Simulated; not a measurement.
# States layer by layer in Na/Ru(0001)

The density of states of Na/Ru(0001), projected onto the atoms of each layer (PBE, 6 × 6 k-points in the plane). Symbols along the top name the layers, the dashed line is the Fermi level. The brightest or darkest 1 % of values share one colour.

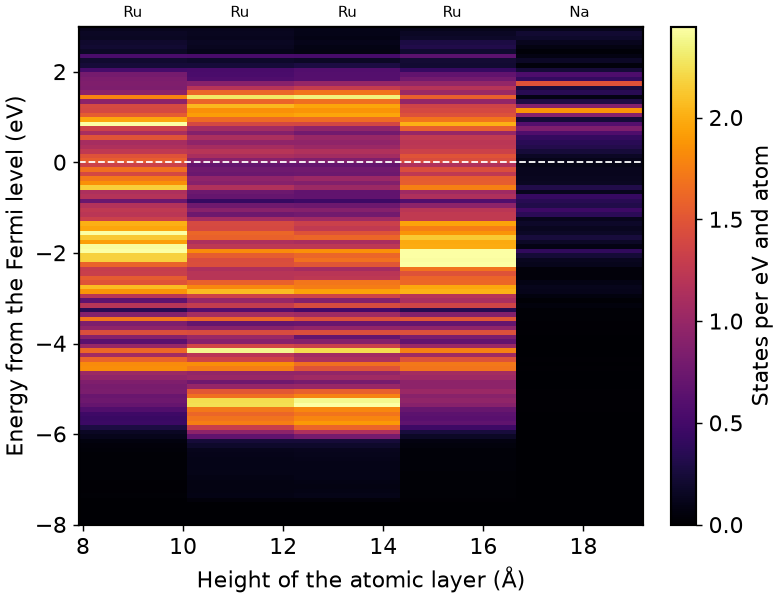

Within 1 eV of the Fermi level the Ru layer at 9.0 Å has the most states, 1.47 per eV and atom, and the Na layer at 17.9 Å (one atom a cell, where full layers have four) the fewest, 0.30. There is one Na atom to 25.3 Å² of surface. Na sits on the upper face alone, in fcc hollows; whether it would rather sit elsewhere isn't told here. The lower face is bare. Only some of the empty bands were computed, so the map stops below the last of them and may lack states near its top.

Run time: 1.8 min on 4 threads of Arm Neoverse V1, shared host (relaxation of atoms and DOS, PBE, NaRu16, 17 atoms, k-mesh 6×6×1, cutoff 420 eV).
